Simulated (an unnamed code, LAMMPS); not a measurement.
# Glassy 57SiO2-27Al2O3-16BaO (mol %) (149 atoms): cheaper and dearer calculations compared, part 2 of 3

One fixed geometry of glassy 57SiO2-27Al2O3-16BaO (mol %) (149 atoms) is solved on a ladder of settings. A setting counts as converged where the r.m.s. difference of forces stays under 1 % of the r.m.s. force.

unnamed code; Kohn-Sham DFT, PBE, PAW (set soft_2), plane waves.

The cell: 25 Si, 24 Al, 7 Ba and 93 O. The quench rate of 25 K/ps is orders of magnitude faster than experiment. The network of bonds at the start is that of the classical potential that made the cell. Only the Γ point is sampled, in a cell whose shortest periodic width is 13 Å. The levels lack spin–orbit coupling.

So far. Step 5 (Functional HSE06): The refusal is over memory: the job needs 8.90 GiB where 8.00 GiB were allowed.

### Step 6. Functional r2SCAN (500 eV)

The meta-GGA r2SCAN uses the kinetic energy density as well as the density and its gradient. Besides, the cutoff goes from 420 to 500 eV.

This step: Kohn-Sham DFT, r2SCAN, PAW (set soft_2), plane waves (unnamed code).

File input.yaml:

```yaml
crystal:
  lattice:
    - [12.514, 0.0, 0.0]
    - [0.0, 12.514, 0.0]
    - [0.0, 0.0, 12.514]
  atoms:
    [... the 149 atom lines of step 3 ...]
kpoints:
  mp_grid: { grid: [1, 1, 1] }
hamiltonian:
  xc: r2scan
scf:
  occupations: { method: fixed }
output:
  forces: true
  stress: true
  populations: true
  dos:
    method: { smearing: { sigma: 0.08 } }
    de: 0.1
    projected: { site_lists: { Al: [Al], Ba: [Ba], O: [O], Si: [Si] } }
  eigenvalues: true
```

Started as:

```bash
$ dft run input.yaml --threads 4 --pin off --max-ram 8192MiB --backend cpu --events-out ev --progress --plain --runs-dir out
```

Numbers of over 12 decimals in the logs are rounded to 6 here.

The log of the run:

```text
[...]
Crystal: 149 atoms, lattice volume = 1959.695 Å³
Basis set: ecut = 500 eV, 49557 PW (Γ), exchange–correlation on 384×384×384 points (64 copies of the dense FFT grid, shifted against one another)
Bands: 549, of which v1, the nominal top of the filled ones, is band 400 counted from 1 (399 counted from 0)
Symmetry: 1 space group operations
[...]
k-points: 1
[...]
SCF iter   1: F=—  HF=-123776.919683 eV  |F-HF|=—  |Δ(HF+E_count)|=         —  Δρ=7.69e-3  dr2=1.31e0  dr2_τ=1.11e1  ethr=1.77e-3  ⟨swp⟩=5.0  Hψ=2128  notcnv=0  defer=146
[...]
SCF iter   8: F=—  HF=-123781.372084 eV  |F-HF|=—  |Δ(HF+E_count)|=   1.22e-6  Δρ=5.61e-6  dr2=6.91e-7  dr2_τ=5.25e-8  ethr=5.97e-10  ⟨swp⟩=2.0  Hψ=802  notcnv=0  defer=146
SCF iter   9: F=-123781.372084 eV  HF=-123781.372084 eV  |F-HF|=6.69e-10  |Δ(HF+E_count)|=   9.85e-8  Δρ=1.87e-6  dr2=6.12e-8  dr2_τ=8.18e-9  ethr=1.25e-11  ⟨swp⟩=22.0  Hψ=4815  notcnv=0
SCF 1 converged in 9 iterations: F = -123781.372084 eV  dr2 = 6.12e-8
[...]
SCF converged after 9 iterations
Free energy (F): -123781.372084 eV
[...]
Internal energy: -123781.372084 eV  (E = F + TS)
E sigma→0 (E₀):  -123781.372084 eV
Fermi energy:    4.744067 eV
[...]
Σ components = -123781.372084   (vs F -123781.372084, Δ=0.00e0)
--- Forces (eV/Å), atoms counted from 1 ---
  atom   1  Si    -0.89878976    -1.86078700     1.53206418
  atom   2  Si    -0.68679569    -2.84702804    -1.58573852
  atom   3  Si     2.26029269    -2.46569532     1.25360998
  atom   4  Si    -3.24930888    -1.28999543     2.84781569
[...]
atom 149  O     -0.03995342    -0.70938795     0.07628471
  max |Σ_I F_I| component: 5.00e-5 eV/Å
--- Stress (GPa, compression-positive) ---
        3.148120       0.858507       1.150244
        0.858527       0.098153      -0.602003
        1.150254      -0.602018      -1.789233
  P = ⅓ Tr σ = 0.4857 GPa (4.857 kbar)
--- Band table (eV) ---
[...]
--- Löwdin populations: 149 sites ---
  site symbol       q [e]
     0     Si      2.2041
     1     Si      2.2084
     2     Si      2.2093
[...]
148      O      6.8394
  spilling = 0.011768 (of n_electrons = 800.000000)
```

The job ended after 2.1 min (4 threads of Arm Neoverse V1, shared host; peak memory 6 GiB).

Forces differ from the reference by 126 meV/Å r.m.s., 9.5 % of their size; the pressure by -4.6 GPa and the gap by +0.56 eV. It took 2.1 min and 9 cycles; the reference's time can't be set against it, since the two runs asked for unlike analyses.

### Step 7. Functional LDA

LDA has no gradient correction and tends to overbind.

This step: Kohn-Sham DFT, LDA, PAW (set soft_2), plane waves (unnamed code).

input.yaml, as its differences from that of step 6:

```diff
@@ -10,3 +10,3 @@
 hamiltonian:
-  xc: r2scan
+  xc: lda
 scf:
```

The log of the run:

```text
[...]
Crystal: 149 atoms, lattice volume = 1959.695 Å³
Basis set: ecut = 420 eV, 38401 PW (Γ)
Bands: 549, of which v1, the nominal top of the filled ones, is band 400 counted from 1 (399 counted from 0)
Symmetry: 1 space group operations
[...]
k-points: 1
[...]
SCF iter   1: F=—  HF=-119810.373661 eV  |F-HF|=—  |Δ(HF+E_count)|=         —  Δρ=1.37e-2  dr2=3.45e0  ethr=1.77e-3  ⟨swp⟩=5.0  Hψ=2149  notcnv=0  defer=147
[...]
SCF iter   9: F=—  HF=-119809.372047 eV  |F-HF|=—  |Δ(HF+E_count)|=   3.21e-7  Δρ=5.41e-6  dr2=4.59e-7  ethr=1.37e-10  ⟨swp⟩=2.0  Hψ=795  notcnv=0  defer=145
SCF iter  10: F=-119809.372047 eV  HF=-119809.372047 eV  |F-HF|=1.85e-9  |Δ(HF+E_count)|=   7.24e-8  Δρ=9.15e-7  dr2=2.32e-8  ethr=1.25e-11  ⟨swp⟩=20.0  Hψ=4527  notcnv=0
SCF 1 converged in 10 iterations: F = -119809.372047 eV  dr2 = 2.32e-8
[...]
SCF converged after 10 iterations
Free energy (F): -119809.372047 eV
[...]
Internal energy: -119809.372047 eV  (E = F + TS)
E sigma→0 (E₀):  -119809.372047 eV
Fermi energy:    4.718983 eV
[...]
Σ components = -119809.372047   (vs F -119809.372047, Δ=0.00e0)
--- Forces (eV/Å), atoms counted from 1 ---
  atom   1  Si    -0.88381631    -1.83499708     1.49294568
  atom   2  Si    -0.66524219    -2.78599744    -1.56618201
  atom   3  Si     2.17517104    -2.36011254     1.24378460
  atom   4  Si    -3.13107685    -1.27948415     2.75528787
[...]
atom 149  O      0.00476372    -0.62541934    -0.01896334
  max |Σ_I F_I| component: 1.58e-4 eV/Å
--- Stress (GPa, compression-positive) ---
        0.151157       0.805260       1.087547
        0.805260      -2.813281      -0.648068
        1.087547      -0.648068      -4.445493
  P = ⅓ Tr σ = -2.3692 GPa (-23.692 kbar)
--- Band table (eV) ---
[...]
--- Löwdin populations: 149 sites ---
  site symbol       q [e]
     0     Si      2.3084
     1     Si      2.3193
     2     Si      2.3199
[...]
148      O      6.7759
  spilling = 0.012131 (of n_electrons = 800.000000)
```

It took 67 s on 4 threads; peak memory 2.9 GiB.

Forces differ from the reference by 154 meV/Å r.m.s., 12 % of their size; the pressure by -7.5 GPa and the gap by -0.18 eV.

### Step 8. Functional PBEsol

PBEsol restores the gradient expansion of exchange for slowly varying densities and usually gives shorter bonds in solids than PBE.

This step: Kohn-Sham DFT, PBEsol, PAW (set soft_2), plane waves (unnamed code).

input.yaml, as its differences from that of step 7:

```diff
@@ -10,3 +10,3 @@
 hamiltonian:
-  xc: lda
+  xc: pbesol
 scf:
```

The log of the run:

```text
[...]
Crystal: 149 atoms, lattice volume = 1959.695 Å³
Basis set: ecut = 420 eV, 38401 PW (Γ), exchange–correlation on 180×180×180 points (8 copies of the dense FFT grid, shifted against one another)
Bands: 549, of which v1, the nominal top of the filled ones, is band 400 counted from 1 (399 counted from 0)
Symmetry: 1 space group operations
[...]
k-points: 1
[...]
SCF iter   1: F=—  HF=-121502.940351 eV  |F-HF|=—  |Δ(HF+E_count)|=         —  Δρ=1.20e-2  dr2=2.28e0  ethr=1.77e-3  ⟨swp⟩=5.0  Hψ=2135  notcnv=0  defer=147
[...]
SCF iter   9: F=—  HF=-121502.313173 eV  |F-HF|=—  |Δ(HF+E_count)|=   6.84e-7  Δρ=4.03e-6  dr2=2.65e-7  ethr=1.05e-10  ⟨swp⟩=2.0  Hψ=794  notcnv=0  defer=146
SCF iter  10: F=-121502.313173 eV  HF=-121502.313173 eV  |F-HF|=2.04e-8  |Δ(HF+E_count)|=   4.72e-8  Δρ=8.93e-7  dr2=1.96e-8  ethr=1.25e-11  ⟨swp⟩=22.0  Hψ=4402  notcnv=0
SCF 1 converged in 10 iterations: F = -121502.313173 eV  dr2 = 1.96e-8
[...]
SCF converged after 10 iterations
Free energy (F): -121502.313173 eV
[...]
Internal energy: -121502.313173 eV  (E = F + TS)
E sigma→0 (E₀):  -121502.313173 eV
Fermi energy:    4.978871 eV
[...]
Σ components = -121502.313173   (vs F -121502.313173, Δ=0.00e0)
--- Forces (eV/Å), atoms counted from 1 ---
  atom   1  Si    -0.88820898    -1.88212339     1.50948578
  atom   2  Si    -0.67584069    -2.84331408    -1.60273880
  atom   3  Si     2.20253705    -2.31781702     1.28820707
  atom   4  Si    -3.18239527    -1.33401328     2.85745405
[...]
atom 149  O      0.06005058    -0.69390749    -0.02220037
  max |Σ_I F_I| component: 5.14e-5 eV/Å
--- Stress (GPa, compression-positive) ---
        4.440731       0.849081       1.071027
        0.849092       1.590485      -0.599338
        1.071029      -0.599334      -0.133855
  P = ⅓ Tr σ = 1.9658 GPa (19.658 kbar)
--- Band table (eV) ---
[...]
--- Löwdin populations: 149 sites ---
  site symbol       q [e]
     0     Si      2.2933
     1     Si      2.3014
     2     Si      2.3032
[...]
148      O      6.7865
  spilling = 0.012062 (of n_electrons = 800.000000)
```

Elapsed: 68 s, on 4 threads; peak memory 3.1 GiB; 4.4 min of CPU time.

Forces differ from the reference by 48 meV/Å r.m.s., 3.6 % of their size; the pressure by -3.1 GPa and the gap by -0.094 eV.

### Step 9. A run with a doubtful setting

A doubtful change is made on purpose, to see how the program answers.

This step: Kohn-Sham DFT, PBE, PAW (set soft_2), localised support functions (normal) (unnamed code).

input.yaml, the sections that differ from step 8:

```yaml
hamiltonian:
  xc: pbe
scf:
  occupations: { method: fixed }
  eigensolver: { kind: { support_functions: { accuracy: normal } } }
  max_iter: 50
output:
  forces: true
# crystal, kpoints: as in step 8
```

The log of the run:

```text
Error: YAML parse error: error: line 162 column 47: unknown variant `normal`, expected one of low, medium, high
   --> <input>:162:47
    |
160 | scf:
161 |   occupations: { method: fixed }
162 |   eigensolver: { kind: { support_functions: { accuracy: normal } } }
    |                                               ^ unknown variant `normal`, expected one of low, medium, high
163 |   max_iter: 50
164 | output:
    |
```

The job ended after 0.03 s (4 threads; peak memory 0.022 GiB).

The run ended with an error.

The program's message: “Error: YAML parse error: error: line 162 column 47: unknown variant `normal`, expected one of low, medium, high”

The fault in the input: an unknown accuracy word (support_functions.accuracy = "normal"). The fix is to type low, medium or high.

### Step 10. Another setting: basis.ecutrho_ratio = 4 and basis.ecutwfc = "550 eV"

Changed here: basis.ecutrho_ratio = 4 and basis.ecutwfc = "550 eV".

This step: Kohn-Sham DFT, PBE, PAW (set soft_2), plane waves (unnamed code).

input.yaml, the sections that differ from step 9:

```yaml
scf:
  occupations: { method: fixed }
output:
  forces: true
  stress: true
  populations: intrinsic
  dos:
    method: { smearing: { sigma: 0.15 } }
    de: 0.1
    projected: { site_lists: { Al: [Al], Ba: [Ba], O: [O], Si: [Si] } }
  eigenvalues: true
basis:
  ecutwfc: "550 eV"
  ecutrho_ratio: 4
# crystal, kpoints, hamiltonian: as in step 9
```

The log of the run:

```text
[...]
Crystal: 149 atoms, lattice volume = 1959.695 Å³
Basis set: ecut = 550 eV, 57363 PW (Γ), exchange–correlation on 192×192×192 points (8 copies of the dense FFT grid, shifted against one another)
Bands: 549, of which v1, the nominal top of the filled ones, is band 400 counted from 1 (399 counted from 0)
Symmetry: 1 space group operations
[...]
k-points: 1
[...]
SCF iter   1: F=—  HF=-123391.566247 eV  |F-HF|=—  |Δ(HF+E_count)|=         —  Δρ=2.23e-3  dr2=1.15e-1  ethr=1.77e-3  ⟨swp⟩=5.0  Hψ=2135  notcnv=0  defer=147
[...]
SCF iter   8: F=—  HF=-123391.573611 eV  |F-HF|=—  |Δ(HF+E_count)|=   1.89e-6  Δρ=7.44e-6  dr2=8.81e-7  ethr=2.55e-10  ⟨swp⟩=2.0  Hψ=795  notcnv=0  defer=145
SCF iter   9: F=-123391.573611 eV  HF=-123391.573611 eV  |F-HF|=2.90e-8  |Δ(HF+E_count)|=   6.75e-9  Δρ=1.50e-6  dr2=4.36e-8  ethr=1.25e-11  ⟨swp⟩=21.0  Hψ=4517  notcnv=0
SCF 1 converged in 9 iterations: F = -123391.573611 eV  dr2 = 4.36e-8
[...]
SCF converged after 9 iterations
Free energy (F): -123391.573611 eV
[...]
Internal energy: -123391.573611 eV  (E = F + TS)
E sigma→0 (E₀):  -123391.573611 eV
Fermi energy:    5.108580 eV
[...]
Σ components = -123391.573611   (vs F -123391.573611, Δ=0.00e0)
--- Forces (eV/Å), atoms counted from 1 ---
  atom   1  Si    -0.88539404    -1.86837997     1.47060993
  atom   2  Si    -0.67188636    -2.83558009    -1.57995499
  atom   3  Si     2.20831178    -2.31744207     1.26501076
  atom   4  Si    -3.17402256    -1.30587760     2.86521417
[...]
atom 149  O      0.07389100    -0.69547307    -0.00560307
  max |Σ_I F_I| component: 3.71e-5 eV/Å
--- Stress (GPa, compression-positive) ---
        7.618523       0.851871       1.078828
        0.851885       4.790799      -0.559971
        1.078832      -0.559965       2.950062
  P = ⅓ Tr σ = 5.1198 GPa (51.198 kbar)
--- Band table (eV) ---
[...]
--- intrinsic populations: 149 sites ---
  site symbol       q [e]
     0     Si      2.2829
     1     Si      2.2938
     2     Si      2.2937
[...]
148      O      6.8791
  spilling = 0.000000 (of n_electrons = 800.000000)
```

The job ended after 92 s (4 threads; peak memory 4.2 GiB; 6 min of CPU time).

Forces differ from the reference by 0.6 meV/Å r.m.s., 0.045 % of their size, well within a tolerance of 1 %; the energy by -3.2 meV/atom.

Runs without a result: functional HSE06 (refused); functional HSE06 (refused).

### Step 11. What each setting buys

Each row is set against the plane-wave reference (Kohn-Sham DFT, PBE, PAW (set soft_2), plane waves; r.m.s. force component 1.32 eV/Å). Energies are set beside the reference only for runs with its functional, potentials and electron count. Times are for 4 threads of Arm Neoverse V1, shared host. The reference's time includes grids, which some other runs skip.

| run | Δ force, r.m.s. (meV/Å) | share of r.m.s. force (%) | Δ energy (meV/atom) | Δ pressure (GPa) | Δ gap (eV) | cycles | time | host memory (GiB) |
| --- | --- | --- | --- | --- | --- | --- | --- | --- |
| reference | - | - | - | - | - | 9 | 70 s | 3.1 |
| functional r2SCAN (500 eV) | 126 | 9.50 | - | -4.63 | 0.561 | 9 | 2.1 min | 6.0 |
| functional LDA | 154 | 11.6 | - | -7.48 | -0.180 | 10 | 67 s | 2.9 |
| functional PBEsol | 48.1 | 3.64 | - | -3.15 | -0.0944 | 10 | 68 s | 3.1 |
| basis.ecutrho_ratio = 4 and basis.ecutwfc = "550 eV" | 0.6 | 0.0454 | -3.22 | 0.0075 | 8.0e-4 | 9 | 92 s | 4.2 |

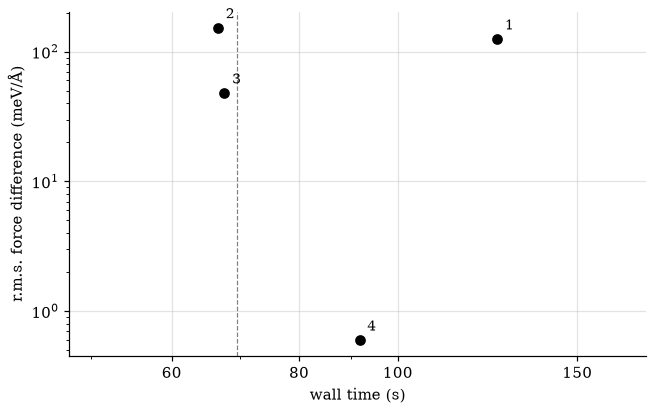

Force difference from the reference against wall time; the dashed line marks the reference's time. Points: 1 functional r2SCAN (500 eV); 2 functional LDA; 3 functional PBEsol; 4 basis.ecutrho_ratio = 4 and basis.ecutwfc = "550 eV".

### Step 12. What the reference run shows

With the settings judged, the reference run is read for its physics.

Length of the force by element:

| element | coordination | atoms | mean length of the force (eV/Å) | spread | least | most |
| --- | --- | --- | --- | --- | --- | --- |
| Al | all | 24 | 1.77 | 0.784 | 0.671 | 3.67 |
| Ba | all | 7 | 0.996 | 0.197 | 0.751 | 1.30 |
| O | all | 93 | 1.96 | 1.11 | 0.633 | 5.61 |
| Si | all | 25 | 2.73 | 1.04 | 0.852 | 4.47 |

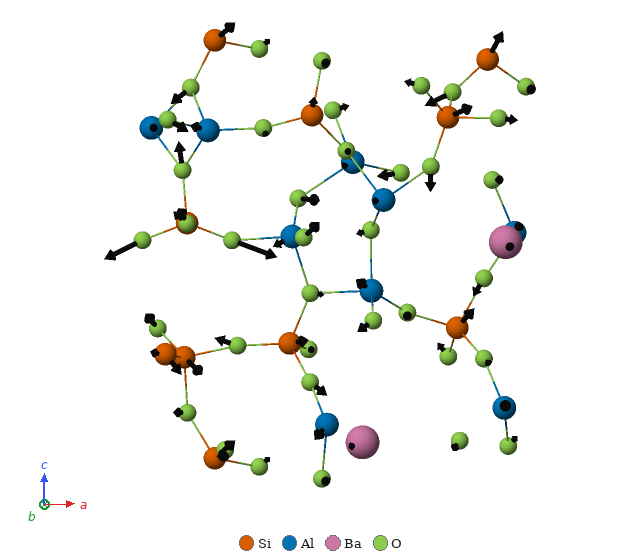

Forces as arrows; the longest in the cell is 5.61 eV/Å. Drawn is a slice 4 Å thick, seen along the normal of the ac plane.

Löwdin charges by element (they lack the spilled electrons, 0.063 e an atom on average):

| element | coordination | atoms | mean charge (e) | spread | least | most |
| --- | --- | --- | --- | --- | --- | --- |
| Al | all | 24 | 1.32 | 0.0506 | 1.21 | 1.42 |
| Ba | all | 7 | 1.92 | 0.0166 | 1.90 | 1.95 |
| O | all | 93 | -0.848 | 0.0457 | -0.989 | -0.760 |
| Si | all | 25 | 1.73 | 0.024 | 1.68 | 1.78 |

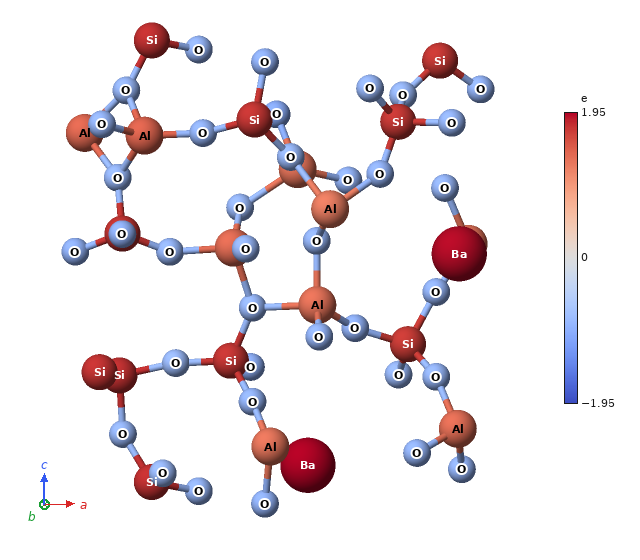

Atoms coloured by Löwdin charge. Drawn is a slice 4 Å thick, seen along the normal of the ac plane.

States in the cell by windows of 1 eV, zero at the Fermi level; the larger projections on atomic orbitals stand beside the total:

| from (eV) | to (eV) | total | O p | Ba p |
| --- | --- | --- | --- | --- |
| -14 | -13 | 0.0 | 0.0 | 0.0 |
| -13 | -12 | 22.7 | 0.4 | 21.8 |
| -12 | -11 | 19.3 | 0.5 | 18.3 |
| -11 | -10 | 2.8 | 1.9 | 0.0 |
| -10 | -9 | 9.7 | 6.6 | 0.0 |
| -9 | -8 | 19.8 | 13.9 | 0.1 |
| -8 | -7 | 26.7 | 19.6 | 0.0 |
| -7 | -6 | 43.8 | 33.4 | 0.1 |
| -6 | -5 | 60.4 | 47.7 | 0.1 |
| -5 | -4 | 74.7 | 62.3 | 0.2 |
| -4 | -3 | 90.5 | 80.6 | 0.2 |
| -3 | -2 | 104.5 | 97.2 | 0.2 |
| -2 | -1 | 96.8 | 92.2 | 0.2 |
| -1 | 0 | 27.9 | 26.8 | 0.0 |
| 0 | 1 | 0.5 | 0.5 | 0.0 |
| 1 | 3 | 0.0 | 0.0 | 0.0 |
| 3 | 4 | 4.0 | 0.1 | 0.0 |
| 4 | 5 | 30.0 | 1.7 | 0.0 |

The curve was stored every 0.10 eV, coarse against its broadening of 0.08 eV, so these counts are rough.

With fixed occupations the program's Fermi level is the highest filled level; weight inside the gap is the broadening of levels at its edges.

Between -26 and -14 eV lie 187 more states.

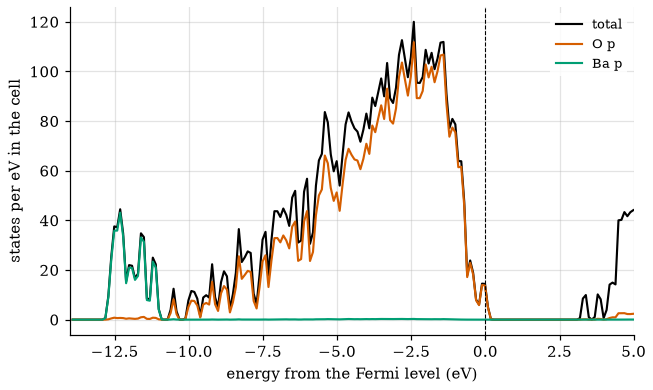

Total and projected density of states, with the broadening of the input.

The levels nearest the highest filled one (over half full), pooled over k-points and spins:

| level less the highest filled one (eV) | occupation |
| --- | --- |
| -0.698 | 2 |
| -0.546 | 2 |
| -0.485 | 2 |
| -0.378 | 2 |
| -0.133 | 2 |
| 0 | 2 |
| 3.34 | 0 |
| 3.83 | 0 |
| 4.18 | 0 |
| 4.31 | 0 |
| 4.49 | 0 |
| 4.50 | 0 |

(Part 2 of 3 ends here.)

[Logs are printed without paths, hosts, clocks, repeated set-up lines and the standing remarks that a program may print on its own settings, such as how far it seeks lower states.]

[Hosts, paths, dates, database ids (printed as entryN), source tags and the programs' standing remarks are cut or masked in the printed files.]
